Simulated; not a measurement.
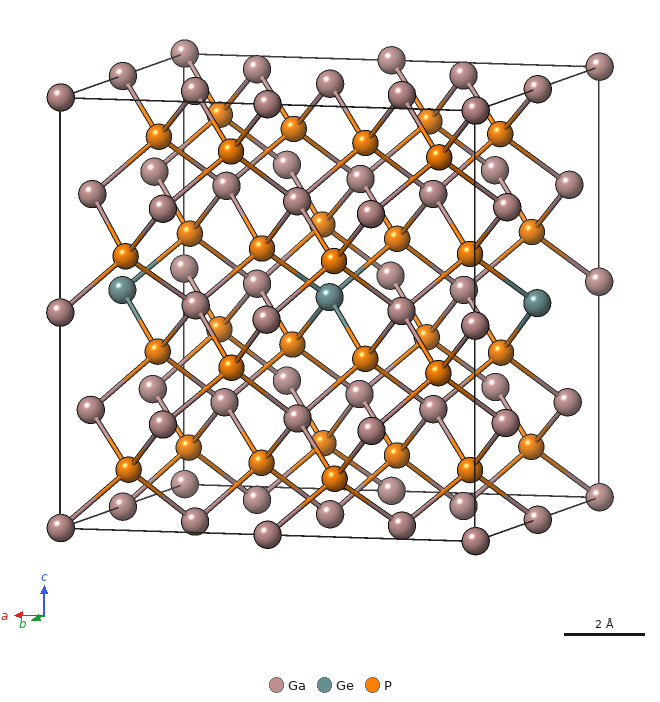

Figure 1. The input geometry (ball-and-stick view of the cell of the calculation, seen at an oblique angle). An atom can appear more than once, as a periodic image. Near neighbours in the periodic cell (some may lie outside the picture): Ga has 4 P at 2.28 to 2.42 Å; Ge has 4 P at 2.32 to 2.39 Å; P has 4 Ga at 2.28 to 2.42 Å; P has 3 Ga at 2.32 to 2.41 Å and 1 Ge at 2.32 to 2.39 Å.

Geometry relaxation of Ga$_{30}$Ge$_{2}$P$_{32}$ (part 1 of 2)

System: Ga$_{30}$Ge$_{2}$P$_{32}$ (defect cell, 64 atoms in the cell).
Method: DFT, PBEsol, PAW, plane waves.

### What the program printed
```
Pseudopotentials: kind: paw
Functional definition: PBEsol
  exchange = pbesol_x
  correlation = pbesol_c
Crystal: 64 atoms, lattice volume = 1286.840 Å³
Basis set: ecut = 420 eV, 25269 PW (Γ), exchange–correlation on 150×150×150 points (8 copies of the dense FFT grid, shifted against one another)
Bands: 353, of which v1, the nominal top of the filled ones, is band 289 counted from 1 (288 counted from 0)
Symmetry: 1 space group operations
k-points: 1
Non-local potential: Ga, projectors of the file, l = 0: 2, l = 1: 2, l = 2: 3, l = 3: 1
Non-local potential: Ge, projectors of the file, l = 0: 2, l = 1: 2, l = 2: 3, l = 3: 1
Non-local potential: P, projectors of the file, l = 0: 2, l = 1: 2, l = 2: 2
PAW form: soft (Blöchl's): semilocal exchange-correlation on the pseudo side does not see the compensation charge
PAW frozen core: Ga, regenerated for the run's functional, and the local potential with it (the file was generated under x = pbe(κ = 0.804, μ = 0.2195149727645171), c = pbe(β = 0.06672455060314922))
PAW frozen core: Ge, regenerated for the run's functional, and the local potential with it (the file was generated under x = pbe(κ = 0.804, μ = 0.2195149727645171), c = pbe(β = 0.06672455060314922))
PAW frozen core: P, regenerated for the run's functional, and the local potential with it (the file was generated under x = pbe(κ = 0.804, μ = 0.2195149727645171), c = pbe(β = 0.06672455060314922))
PAW one-centre angular grid: Ga, 590 points (default); XC on 64 Gauss nodes
PAW one-centre angular grid: Ge, 590 points (default); XC on 64 Gauss nodes
PAW one-centre angular grid: P, 110 points (default); XC on 64 Gauss nodes
Initial density: superposition of atomic densities (neutral atoms: chi_scale 0, normalization atom), corrected by the library's trained network
Initial wavefunctions: pseudopotential atomic-orbital guess
Functional: x = pbesol(κ = 0.804, μ = 0.12345679012345678), c = pbesol(β = 0.046)
SCF iter   1: F=—  HF=-144506.834624 eV  |F-HF|=—  |Δ(HF+E_count)|=         —  Δρ=6.27e-3  dr2=1.15e0  ethr=1.77e-3  ⟨swp⟩=8.0  Hψ=1479  notcnv=0
preconditioner: auto → LDOS  [insulator: Δε(μ)=0.048 eV  Ē_g=13.605 eV  σ=0.010 eV  W_gap=0.84  n_scr=304 (ndim 8)  ℏωp=24.5 eV  f_vac=0.010  D(μ)=30.18/eV (n_scr^D=178)  ε∞_Penn≈4.2  β→1.0]
SCF iter   2: F=—  HF=-144506.605001 eV  |F-HF|=—  |Δ(HF+E_count)|=   2.30e-1  Δρ=3.21e-3  dr2=2.47e-1  ethr=1.99e-4  ⟨swp⟩=2.0  Hψ=525  notcnv=0  defer=56
preconditioner: auto → Resta (q_TF=auto, 2.388 Å⁻¹)  ε∞=4.2  [insulator: Δε(μ)=0.041 eV  Ē_g=13.641 eV  σ=0.010 eV  W_gap=0.77  n_scr=304 (ndim 8)  ℏωp=24.5 eV  f_vac=0.005  D(μ)=40.87/eV (n_scr^D=304)  ε∞_Penn≈4.2  β→0.5]
SCF iter   3: F=—  HF=-144506.548066 eV  |F-HF|=—  |Δ(HF+E_count)|=   5.69e-2  Δρ=1.09e-3  dr2=2.32e-2  ethr=4.27e-5  ⟨swp⟩=4.0  Hψ=603  notcnv=0  defer=56
SCF iter   4: F=—  HF=-144506.545769 eV  |F-HF|=—  |Δ(HF+E_count)|=   2.30e-3  Δρ=4.52e-4  dr2=3.80e-3  ethr=4.01e-6  ⟨swp⟩=3.0  Hψ=595  notcnv=0  defer=56
SCF iter   5: F=—  HF=-144506.545539 eV  |F-HF|=—  |Δ(HF+E_count)|=   2.30e-4  Δρ=2.79e-4  dr2=2.10e-3  ethr=6.57e-7  ⟨swp⟩=2.0  Hψ=643  notcnv=0  defer=56
SCF iter   6: F=—  HF=-144506.545614 eV  |F-HF|=—  |Δ(HF+E_count)|=   7.43e-5  Δρ=1.12e-4  dr2=4.07e-4  ethr=3.62e-7  ⟨swp⟩=3.0  Hψ=582  notcnv=0  defer=56
SCF iter   7: F=—  HF=-144506.545613 eV  |F-HF|=—  |Δ(HF+E_count)|=   4.21e-7  Δρ=3.72e-5  dr2=3.11e-5  ethr=7.03e-8  ⟨swp⟩=2.0  Hψ=586  notcnv=0  defer=56
SCF iter   8: F=-144506.545621 eV  HF=-144506.545623 eV  |F-HF|=1.41e-6  |Δ(HF+E_count)|=   9.56e-6  Δρ=1.21e-5  dr2=3.99e-6  ethr=3.89e-9  ⟨swp⟩=12.0  Hψ=1569  notcnv=0
SCF 1 converged in 8 iterations: F = -144506.545621 eV  dr2 = 3.99e-6
  greatest PAW one-centre occupation: 0.998 electrons in one spin orbital (limit 2), on the Ge atom at site 31 (counted from 0), in its partial waves of l = 2
relax step   1: F+E_penalty+E_count = -144506.54562150 eV  Δ(F+E_penalty+E_count) = +0.000e0 eV  max|allowed force component| = 1.011e0 eV/Å  Δτ_max = 0.0000 Å  (8 SCF iters, dr2 threshold 2.25e-5 eV, accepted)
Initial density: handed on by an earlier stage of this run
Initial wavefunctions: those handed on with the density
iter 1 solved again at ethr=1.19e-5 eV; its pass at ethr=3.10e-3 eV (dr2=6.86e-2 eV) is discarded
SCF iter   1: F=—  HF=-144506.975192 eV  |F-HF|=—  |Δ(HF+E_count)|=         —  Δρ=2.89e-3  dr2=7.54e-2  ethr=1.19e-5  ⟨swp⟩=3.0  Hψ=1041  notcnv=0  defer=56
preconditioner: auto → Kerker (q_TF=auto, 2.388 Å⁻¹)  [metal: Δε(μ)=0.017 eV  Ē_g=13.649 eV  σ=0.010 eV  W_gap=0.39  n_scr=304 (ndim 8)  ℏωp=24.5 eV  f_vac=0.003  D(μ)=84.41/eV (n_scr^D=894)]
SCF iter   2: F=—  HF=-144506.967762 eV  |F-HF|=—  |Δ(HF+E_count)|=   7.43e-3  Δρ=1.65e-3  dr2=3.03e-2  ethr=1.19e-5  ⟨swp⟩=2.0  Hψ=304  notcnv=0  defer=56
SCF iter   3: F=—  HF=-144506.963866 eV  |F-HF|=—  |Δ(HF+E_count)|=   3.90e-3  Δρ=6.42e-4  dr2=2.11e-2  ethr=5.25e-6  ⟨swp⟩=3.0  Hψ=403  notcnv=0  defer=56
SCF iter   4: F=—  HF=-144506.962954 eV  |F-HF|=—  |Δ(HF+E_count)|=   9.12e-4  Δρ=1.84e-4  dr2=2.00e-3  ethr=3.65e-6  ⟨swp⟩=1.0  Hψ=297  notcnv=0  defer=56
SCF iter   5: F=—  HF=-144506.962769 eV  |F-HF|=—  |Δ(HF+E_count)|=   1.85e-4  Δρ=7.91e-5  dr2=4.87e-4  ethr=3.45e-7  ⟨swp⟩=2.0  Hψ=587  notcnv=0  defer=56
SCF iter   6: F=—  HF=-144506.962702 eV  |F-HF|=—  |Δ(HF+E_count)|=   6.66e-5  Δρ=5.32e-5  dr2=1.96e-4  ethr=8.43e-8  ⟨swp⟩=2.0  Hψ=587  notcnv=0  defer=56
SCF iter   7: F=-144506.962639 eV  HF=-144506.962670 eV  |F-HF|=3.10e-5  |Δ(HF+E_count)|=   3.25e-5  Δρ=2.27e-5  dr2=3.30e-5  ethr=1.10e-8  ⟨swp⟩=11.0  Hψ=1840  notcnv=0
SCF 2 converged in 7 iterations: F = -144506.962639 eV  dr2 = 3.30e-5
relax step   2: F+E_penalty+E_count = -144506.96263857 eV  Δ(F+E_penalty+E_count) = -4.170e-1 eV  max|allowed force component| = 2.903e-1 eV/Å  Δτ_max = 0.0627 Å  (7 SCF iters, dr2 threshold 6.38e-5 eV, accepted)
preconditioner: auto → Resta (q_TF=auto, 2.388 Å⁻¹)  ε∞=4.2  [insulator: Δε(μ)=0.065 eV  Ē_g=13.634 eV  σ=0.010 eV  W_gap=0.93  n_scr=304 (ndim 8)  ℏωp=24.5 eV  f_vac=0.003  D(μ)=14.35/eV (n_scr^D=80)  ε∞_Penn≈4.2]
relax step   3: F+E_penalty+E_count = -144506.96793538 eV  Δ(F+E_penalty+E_count) = -5.297e-3 eV  max|allowed force component| = 2.317e-1 eV/Å  Δτ_max = 0.1601 Å  (8 SCF iters, dr2 threshold 5.27e-6 eV, accepted)
preconditioner: auto → Kerker (q_TF=auto, 2.388 Å⁻¹)  [metal: Δε(μ)=0.013 eV  Ē_g=13.659 eV  σ=0.010 eV  W_gap=0.32  n_scr=304 (ndim 8)  ℏωp=24.5 eV  f_vac=0.003  D(μ)=89.73/eV (n_scr^D=948)]
relax step   4: F+E_penalty+E_count = -144507.03315803 eV  Δ(F+E_penalty+E_count) = -6.522e-2 eV  max|allowed force component| = 4.821e-2 eV/Å  Δτ_max = 0.0924 Å  (9 SCF iters, dr2 threshold 4.43e-6 eV, accepted)
preconditioner: auto → Resta (q_TF=auto, 2.388 Å⁻¹)  ε∞=4.2  [insulator: Δε(μ)=0.028 eV  Ē_g=13.640 eV  σ=0.010 eV  W_gap=0.61  n_scr=304 (ndim 8)  ℏωp=24.5 eV  f_vac=0.003  D(μ)=62.74/eV (n_scr^D=586)  ε∞_Penn≈4.2]
preconditioner: auto → Kerker (q_TF=auto, 2.388 Å⁻¹)  [metal: Δε(μ)=0.018 eV  Ē_g=13.640 eV  σ=0.010 eV  W_gap=0.41  n_scr=304 (ndim 8)  ℏωp=24.5 eV  f_vac=0.003  D(μ)=82.98/eV (n_scr^D=846)]
relax step   5: F+E_penalty+E_count = -144507.03526671 eV  Δ(F+E_penalty+E_count) = -2.109e-3 eV  max|allowed force component| = 3.157e-2 eV/Å  Δτ_max = 0.0097 Å  (9 SCF iters, accepted)
preconditioner: auto → Resta (q_TF=auto, 2.388 Å⁻¹)  ε∞=4.2  [insulator: Δε(μ)=0.050 eV  Ē_g=13.640 eV  σ=0.010 eV  W_gap=0.85  n_scr=304 (ndim 8)  ℏωp=24.5 eV  f_vac=0.003  D(μ)=27.72/eV (n_scr^D=170)  ε∞_Penn≈4.2]
relax step   6: F+E_penalty+E_count = -144507.03764227 eV  Δ(F+E_penalty+E_count) = -2.376e-3 eV  max|allowed force component| = 5.203e-2 eV/Å  Δτ_max = 0.0193 Å  (10 SCF iters, accepted)
preconditioner: auto → Resta (q_TF=auto, 2.388 Å⁻¹)  ε∞=4.2  [insulator: Δε(μ)=0.432 eV  Ē_g=13.638 eV  σ=0.010 eV  W_gap=1.00  n_scr=304 (ndim 8)  ℏωp=24.5 eV  f_vac=0.003  D(μ)=0.00/eV (n_scr^D=0)  ε∞_Penn≈4.2]
relax step   7: F+E_penalty+E_count = -144507.03799552 eV  Δ(F+E_penalty+E_count) = -3.533e-4 eV  max|allowed force component| = 2.731e-1 eV/Å  Δτ_max = 0.1986 Å  (8 SCF iters, dr2 threshold 1.16e-6 eV, accepted)
preconditioner: auto → Resta (q_TF=auto, 2.388 Å⁻¹)  ε∞=4.2  [insulator: Δε(μ)=0.332 eV  Ē_g=13.641 eV  σ=0.010 eV  W_gap=1.00  n_scr=304 (ndim 8)  ℏωp=24.5 eV  f_vac=0.003  D(μ)=0.00/eV (n_scr^D=0)  ε∞_Penn≈4.2]
relax step   8: F+E_penalty+E_count = -144507.03156439 eV  Δ(F+E_penalty+E_count) = +6.431e-3 eV  max|allowed force component| = 3.891e-1 eV/Å  Δτ_max = 0.0849 Å  (5 SCF iters, dr2 threshold 7.46e-5 eV, rejected (line search))
preconditioner: auto → Resta (q_TF=auto, 2.388 Å⁻¹)  ε∞=4.2  [insulator: Δε(μ)=0.125 eV  Ē_g=13.651 eV  σ=0.010 eV  W_gap=1.00  n_scr=304 (ndim 8)  ℏωp=24.5 eV  f_vac=0.003  D(μ)=0.77/eV (n_scr^D=0)  ε∞_Penn≈4.2]
relax step   9: F+E_penalty+E_count = -144507.08019569 eV  Δ(F+E_penalty+E_count) = -4.220e-2 eV  max|allowed force component| = 7.990e-2 eV/Å  Δτ_max = 0.0411 Å  (8 SCF iters, accepted)
preconditioner: auto → Resta (q_TF=auto, 2.388 Å⁻¹)  ε∞=4.2  [insulator: Δε(μ)=0.188 eV  Ē_g=13.637 eV  σ=0.010 eV  W_gap=1.00  n_scr=304 (ndim 8)  ℏωp=24.5 eV  f_vac=0.003  D(μ)=0.03/eV (n_scr^D=0)  ε∞_Penn≈4.2]
relax step  10: F+E_penalty+E_count = -144507.08088578 eV  Δ(F+E_penalty+E_count) = -6.901e-4 eV  max|allowed force component| = 9.547e-2 eV/Å  Δτ_max = 0.0194 Å  (7 SCF iters, accepted)
preconditioner: auto → Resta (q_TF=auto, 2.388 Å⁻¹)  ε∞=4.2  [insulator: Δε(μ)=0.289 eV  Ē_g=13.639 eV  σ=0.010 eV  W_gap=1.00  n_scr=304 (ndim 8)  ℏωp=24.5 eV  f_vac=0.003  D(μ)=0.00/eV (n_scr^D=0)  ε∞_Penn≈4.2]
SCF iter   4: F=—  HF=-144507.082189 eV  |F-HF|=—  |Δ(HF+E_count)|=   6.09e-4  Δρ=4.07e-5  dr2=3.20e-5  ethr=1.24e-7  ⟨swp⟩=3.0  Hψ=582  notcnv=0  defer=56
SCF iter   5: F=—  HF=-144507.082972 eV  |F-HF|=—  |Δ(HF+E_count)|=   7.83e-4  Δρ=1.69e-5  dr2=4.29e-6  ethr=5.53e-9  ⟨swp⟩=3.0  Hψ=616  notcnv=0  defer=56
SCF iter   6: F=—  HF=-144507.082971 eV  |F-HF|=—  |Δ(HF+E_count)|=   3.81e-7  Δρ=5.90e-6  dr2=5.96e-7  ethr=7.42e-10  ⟨swp⟩=2.0  Hψ=581  notcnv=0  defer=56
SCF iter   7: F=-144507.082971 eV  HF=-144507.082971 eV  |F-HF|=4.76e-8  |Δ(HF+E_count)|=   1.63e-7  Δρ=2.45e-6  dr2=9.38e-8  ethr=1.73e-11  ⟨swp⟩=14.0  Hψ=1830  notcnv=0
SCF 11 converged in 7 iterations: F = -144507.082971 eV  dr2 = 9.38e-8
relax step  11: F+E_penalty+E_count = -144507.08297132 eV  Δ(F+E_penalty+E_count) = -2.086e-3 eV  max|allowed force component| = 1.265e-1 eV/Å  Δτ_max = 0.0560 Å  (7 SCF iters, accepted)
SCF iter   1: F=—  HF=-144507.087698 eV  |F-HF|=—  |Δ(HF+E_count)|=         —  Δρ=8.99e-4  dr2=6.99e-3  ethr=1.06e-5  ⟨swp⟩=4.0  Hψ=790  notcnv=0  defer=56
preconditioner: auto → Resta (q_TF=auto, 2.388 Å⁻¹)  ε∞=4.2  [insulator: Δε(μ)=0.193 eV  Ē_g=13.638 eV  σ=0.010 eV  W_gap=1.00  n_scr=304 (ndim 8)  ℏωp=24.5 eV  f_vac=0.003  D(μ)=0.03/eV (n_scr^D=0)  ε∞_Penn≈4.2]
SCF iter   2: F=—  HF=-144507.087412 eV  |F-HF|=—  |Δ(HF+E_count)|=   2.86e-4  Δρ=4.62e-4  dr2=1.32e-3  ethr=1.21e-6  ⟨swp⟩=2.0  Hψ=478  notcnv=0  defer=56
SCF iter   3: F=—  HF=-144507.087273 eV  |F-HF|=—  |Δ(HF+E_count)|=   1.40e-4  Δρ=1.11e-4  dr2=2.55e-4  ethr=2.28e-7  ⟨swp⟩=2.0  Hψ=579  notcnv=0  defer=56
SCF iter   4: F=-144507.087236 eV  HF=-144507.087244 eV  |F-HF|=8.82e-6  |Δ(HF+E_count)|=   2.80e-5  Δρ=2.57e-5  dr2=1.24e-5  ethr=2.77e-9  ⟨swp⟩=11.0  Hψ=1875  notcnv=0
SCF 12 converged in 4 iterations: F = -144507.087236 eV  dr2 = 1.24e-5
relax step  12: F+E_penalty+E_count = -144507.08723565 eV  Δ(F+E_penalty+E_count) = -4.264e-3 eV  max|allowed force component| = 3.169e-2 eV/Å  Δτ_max = 0.0247 Å  (4 SCF iters, dr2 threshold 1.60e-5 eV, accepted)
SCF iter   1: F=—  HF=-144507.087544 eV  |F-HF|=—  |Δ(HF+E_count)|=         —  Δρ=2.73e-4  dr2=4.97e-4  ethr=1.04e-6  ⟨swp⟩=4.0  Hψ=717  notcnv=0  defer=56
preconditioner: auto → Resta (q_TF=auto, 2.388 Å⁻¹)  ε∞=4.2  [insulator: Δε(μ)=0.210 eV  Ē_g=13.636 eV  σ=0.010 eV  W_gap=1.00  n_scr=304 (ndim 8)  ℏωp=24.5 eV  f_vac=0.003  D(μ)=0.01/eV (n_scr^D=0)  ε∞_Penn≈4.2]
SCF iter   2: F=—  HF=-144507.087393 eV  |F-HF|=—  |Δ(HF+E_count)|=   1.51e-4  Δρ=1.40e-4  dr2=1.18e-4  ethr=8.60e-8  ⟨swp⟩=2.0  Hψ=478  notcnv=0  defer=56
SCF iter   3: F=—  HF=-144507.087423 eV  |F-HF|=—  |Δ(HF+E_count)|=   3.07e-5  Δρ=3.11e-5  dr2=2.05e-5  ethr=2.04e-8  ⟨swp⟩=2.0  Hψ=581  notcnv=0  defer=56
SCF iter   4: F=—  HF=-144507.088155 eV  |F-HF|=—  |Δ(HF+E_count)|=   7.32e-4  Δρ=8.12e-6  dr2=1.08e-6  ethr=3.55e-9  ⟨swp⟩=2.0  Hψ=581  notcnv=0  defer=56
SCF iter   5: F=—  HF=-144507.088155 eV  |F-HF|=—  |Δ(HF+E_count)|=   1.89e-7  Δρ=3.13e-6  dr2=1.41e-7  ethr=1.87e-10  ⟨swp⟩=3.0  Hψ=582  notcnv=0  defer=56
SCF iter   6: F=-144507.088155 eV  HF=-144507.088155 eV  |F-HF|=6.98e-9  |Δ(HF+E_count)|=   1.86e-9  Δρ=1.18e-6  dr2=2.33e-8  ethr=1.73e-11  ⟨swp⟩=10.0  Hψ=1553  notcnv=0
SCF 13 converged in 6 iterations: F = -144507.088155 eV  dr2 = 2.33e-8
relax step  13: F+E_penalty+E_count = -144507.08815485 eV  Δ(F+E_penalty+E_count) = -9.192e-4 eV  max|allowed force component| = 8.264e-3 eV/Å  Δτ_max = 0.0082 Å  (6 SCF iters, accepted)
```

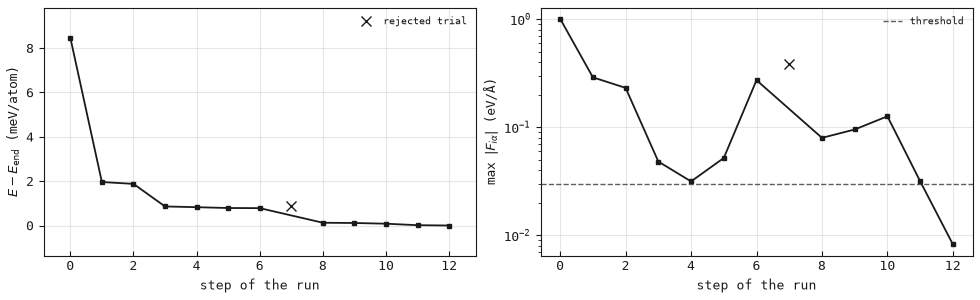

Figure 2. Progress of the relaxation, step by step (the first geometry is step 0 here and step 1 in the log).

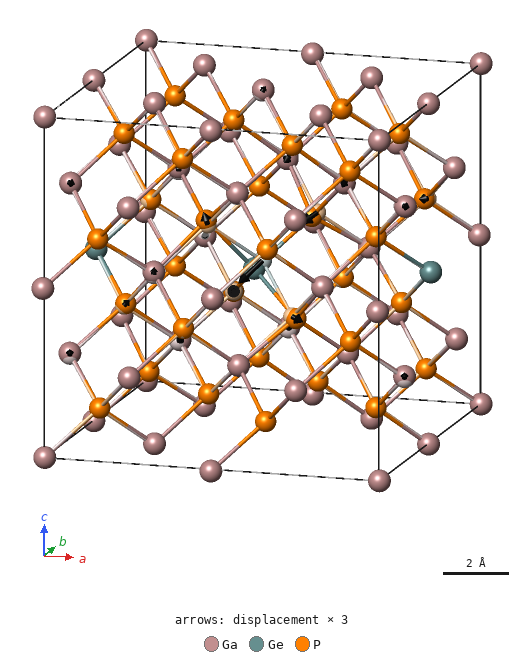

Figure 3. Start (faint) and end (solid) with the displacements as black arrows, magnified 3 times (ball-and-stick view of the cell of the calculation (origin shifted), seen slightly off an axis). The energy falls by 8.5 meV per atom in 12 geometry steps. Largest force component: 1 eV/Å at the start, 0.0083 eV/Å at the end. The line search rejected the trial step at point 7 (counted from 0) and went back. Ge32 moves most: 0.35 Å. Largest moves by element: Ge 0.35 Å, P 0.21 Å, Ga 0.10 Å. The cell stays as it was. Among the contacts that change: Ge32–P40 2.345 → 2.486 Å, Ga10–P51 2.407 → 2.302 Å, Ga29–P51 2.393 → 2.313 Å, Ga2–P48 2.281 → 2.356 Å. Among the angles that change: Ga17–P51–Ge32 110.2° → 96.3°, Ga27–P61–Ge32 108.9° → 96.4°, Ga8–P42–Ge32 108.5° → 96.3°. (Atoms are counted from 1 in the order of the input.)

```
SCF converged after 6 iterations
Free energy (F): -144507.088155 eV
Harris-Foulkes:  -144507.088155 eV  (|F-HF|=6.98e-9)
Internal energy: -144507.088143 eV  (E = F + TS)
E sigma→0 (E₀):  -144507.088149 eV
Entropy (-TS):   -0.000012 eV (-0.000 meV/atom)
Fermi energy:    8.423172 eV
--- Per-component energies (eV) ---
  E_band       = -2064.050837
  E_kinetic    = 5952.399909
  E_local      = -71142.339501  (includes V_loc(G=0)·N_el)
  E_nonlocal   = 14709.252332
  E_hartree    = 32720.973284
  E_xc         = -4165.339011
  E_vxc        = -3825.219320  (∫ρ·V_xc dr)
  E_paw        = -80171.704139  (= ΣΔE_a)
  E_vpaw       = -13200.081376  (= ΣTr[D̂ρ^β])
  E_aug_tail   = -0.002451  (compensation charges beyond the density's cutoff)
  E_ewald      = -42439.528846
  E_core_change = 29.200281  (= ΣΔE_core)
  E_smearing   = -0.000012  (= −TS)
  E_closure    = -0.000000  (closes the sum)
  Σ components = -144507.088155   (vs F -144507.088155, Δ=0.00e0)
```

The PBEsol relaxation behind this (64 atoms in its input) needed 45 s of wall time on one NVIDIA H100 GPU, with 4 threads of AMD EPYC 7R13. The command was `dft run in.yaml --threads 4 --pin off --max-ram 61750MiB --runs-dir r --events-out ev --progress --plain --backend cuda --devices 0, --max-vram 37GiB`. The host was shared with other jobs. The program was a development build.
